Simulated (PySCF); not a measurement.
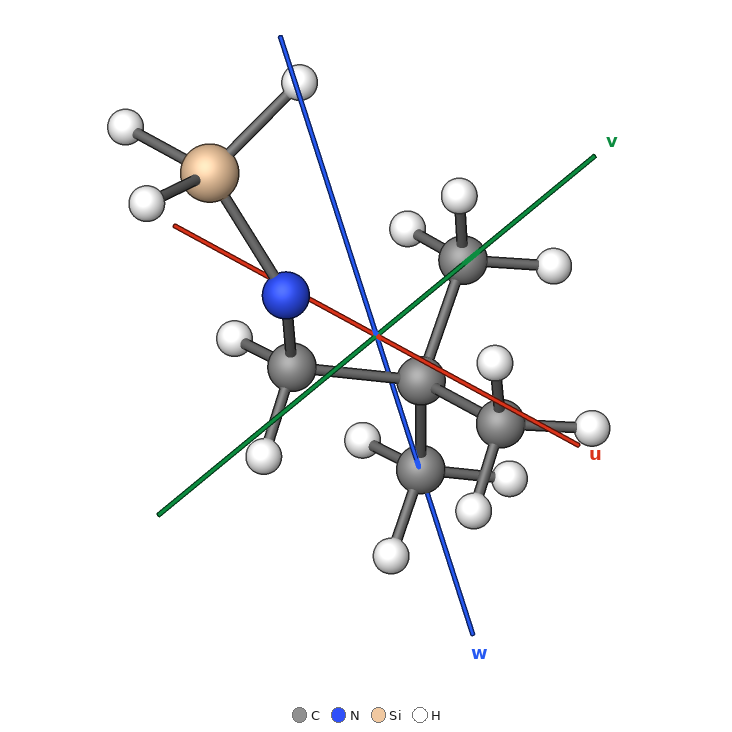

The lines u, v and w are the principal axes of the g tensor. The species is neutral and a spin doublet. Computed geometry: GFN2-xTB optimisation. No frequency run is at hand to confirm it as a minimum. Properties computed with UKS B3LYP, pcH-1 on C H N Si, non-relativistic, mean-field spin-orbit, GIAO (PySCF 2.14.0).

> Along which axis does g lie farthest from the free-electron value?

Along w: the shift is 9629 ppm.

Give the principal values and shifts.

```json
{"axis": "u", "g": "2.00419", "shift (ppm)": "1872"}
{"axis": "v", "g": "2.00216", "shift (ppm)": "−156"}
{"axis": "w", "g": "2.01195", "shift (ppm)": "9629"}
```

The geometry is semi-empirical. Around Si such bond lengths and angles can be off by a tenth of an ångström or more and by several degrees, and values that hang on the shape move with them.

The PySCF run behind this (21 atoms in its input) needed 1.8 min of wall time on one thread of Arm Neoverse V2, with a peak memory of 1.1 GiB. The host was shared with other jobs, which can slow a run.
